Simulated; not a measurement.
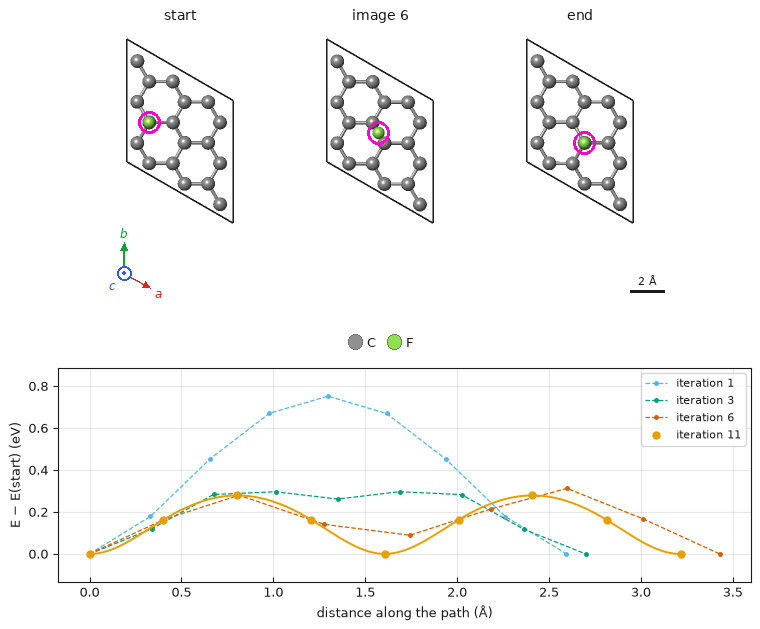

A nudged-elastic-band calculation for F on graphene monolayer (19 atoms in the cell). Images are numbered from 0 (start) to 8 (end). The plot follows the band through its iterations. A ball-and-stick model of the simulation cell, with the vacuum cut short (origin moved), seen along the c axis. The moving atom is ringed, with any periodic copies. Bonds to atoms that aren't drawn are left out.

Method: DFT PBE, scalar-relativistic, plane waves, PAW. Set-up: plane-wave cutoff 420 eV; k-point mesh 2 × 2 × 1; Gaussian smearing 0.05 eV; spin collinear; 7 movable images; climbing image; force threshold 0.03 eV/Å; iteration limit 38; spring constant 10.0 eV/Å²; starting path by image-dependent pair potential.

Q: Judge this run.

A: The run is converged, with reservations. The band converged in 11 iterations. The climbing image converged on the top of the path. A check of its curvatures didn't confirm a first-order saddle. The first iteration put the highest image at 0.752 eV. The barrier is about 0.279 eV in both directions, with image 6 at the top; the ends have the same energy. The profile has 2 maxima (images 2, 6) with a dip at image 4 (0.000 eV), so the process runs in steps.

Limits of the set-up: the k-point mesh may be coarse for a cell with partly filled bands; the periodic images lie only 7.4 Å apart, so the values are limited by the cell's size.

Run time: the PBE path search behind this (19 atoms in its input) took 6.1 min on 2 threads of Intel Xeon Platinum 8488C (Sapphire Rapids), with a peak memory of 2 GiB. Command: `dft run input.yaml --threads 2 --pin off --max-ram 5120MiB --backend cpu --events-out ev --progress --plain --runs-dir out`. The host was shared, and the program was a development build.
